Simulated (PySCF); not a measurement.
## Run report: C$_{2}$H$_{2}$RaS$_{4}$, single-point calculation

C$_{2}$H$_{2}$RaS$_{4}$ (Ra(HCS2)2), computed with RKS B3LYP, Ra CRENBL with ECP78, S def2-SVP, C def2-SVP, H def2-SVP; non-relativistic Hamiltonian with a scalar-relativistic core potential; density fitting (PySCF 2.14.0).

It belongs to a series of runs on one base structure; here: finer grid at the relaxed geometry.

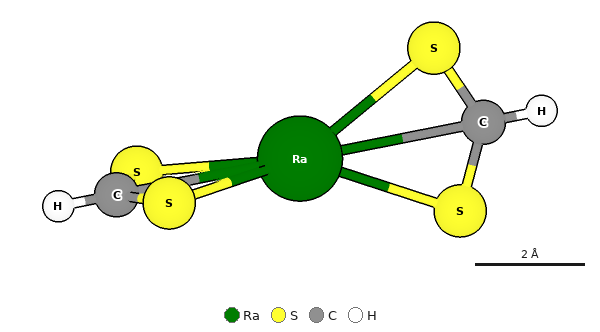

**Figure 1.** The input geometry (ball-and-stick view, seen at a tilt). Sticks mark near contacts. Bond lengths as drawn: C–H 1.10 Å, C–Ra 3.48 Å, C–S 1.70 Å and Ra–S 3.19 Å.

**Input**
```python
mol = gto.M(atom='''
Ra    -0.00000     0.00000    -0.00000
S      1.09556     1.09556     2.78598
S     -1.09556    -1.09556     2.78598
C     -0.00000     0.00000     3.47643
H     -0.00000     0.00000     4.57833
S      1.09556    -1.09556    -2.78598
S     -1.09556     1.09556    -2.78598
C      0.00000    -0.00000    -3.47643
H      0.00000    -0.00000    -4.57833''',
    basis={'Ra': 'CRENBL', 'S': 'def2-SVP', 'C': 'def2-SVP', 'H': 'def2-SVP'},
    ecp={'Ra': 'CRENBL'},
    charge=0, spin=0)
mf = dft.RKS(mol, xc='B3LYP')
mf.grids.atom_grid = (75, 302)  # f atoms: at least (60, 302), unpruned
mf = mf.density_fit()  # Ra AutoAux, S def2-universal-JKFIT, C def2-universal-JKFIT, H def2-universal-JKFIT
mf.conv_tol = 1e-09; mf.max_cycle = 55
mf.kernel(dm0)
```

The script is an equivalent of the set-up of the self-consistent field. The run itself was carried out by a driver, which started from the orbitals of the step before it where there was one and computed the further properties.

Machine: 4 threads of Arm Neoverse V2, 24 GiB of memory available, shared host.

Run as:
```bash
OMP_NUM_THREADS=4 python <driver script>
```

**What the program printed**
```
init E= -1693.91624799946
  HOMO = -0.233490217703986  LUMO = -0.079441616681452  gap/eV = 4.19188
cycle= 1 E= -1693.9162481454  delta_E= -1.46e-07  |g|= 0.000117  |ddm|= 0.00189
  HOMO = -0.233500835509315  LUMO = -0.0794594533690248  gap/eV = 4.19168
cycle= 2 E= -1693.91624814124  delta_E= 4.16e-09  |g|= 0.000173  |ddm|= 0.0004
  HOMO = -0.233496151481176  LUMO = -0.0794478351487277  gap/eV = 4.19187
cycle= 3 E= -1693.91624814952  delta_E= -8.28e-09  |g|= 4.41e-05  |ddm|= 0.000228
  HOMO = -0.233494456442138  LUMO = -0.0794486494584328  gap/eV = 4.19180
cycle= 4 E= -1693.91624815003  delta_E= -5.18e-10  |g|= 6.45e-06  |ddm|= 4.86e-05
  HOMO = -0.233495474812707  LUMO = -0.0794490655360025  gap/eV = 4.19182
Extra cycle  E= -1693.91624815003  delta_E= 2.73e-12  |g|= 7.94e-06  |ddm|= 2.93e-05
converged SCF energy = -1693.91624815003
```

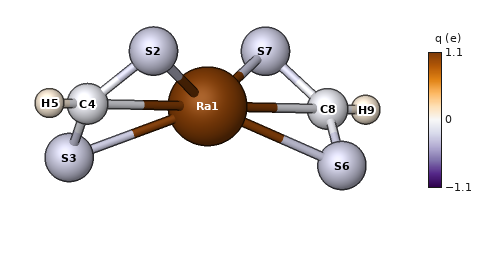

**Figure 2.** Mulliken charges, as the colour of each atom (ball-and-stick view, seen at a tilt; atoms are numbered from 1 in the order of the input). By element: Ra +1.07, S −0.27, C −0.09 and H +0.11 e.

**Key numbers**

```tsv
quantity	value
outcome	converged
total energy	−1693.916248 hartree
HOMO	−6.35 eV
LUMO	−2.16 eV
largest force (length of the vector)	0.008 eV/Å
dipole moment	0.00 D
wall time	21 s (CPU time 85 s)
peak memory	1.7 GiB
```
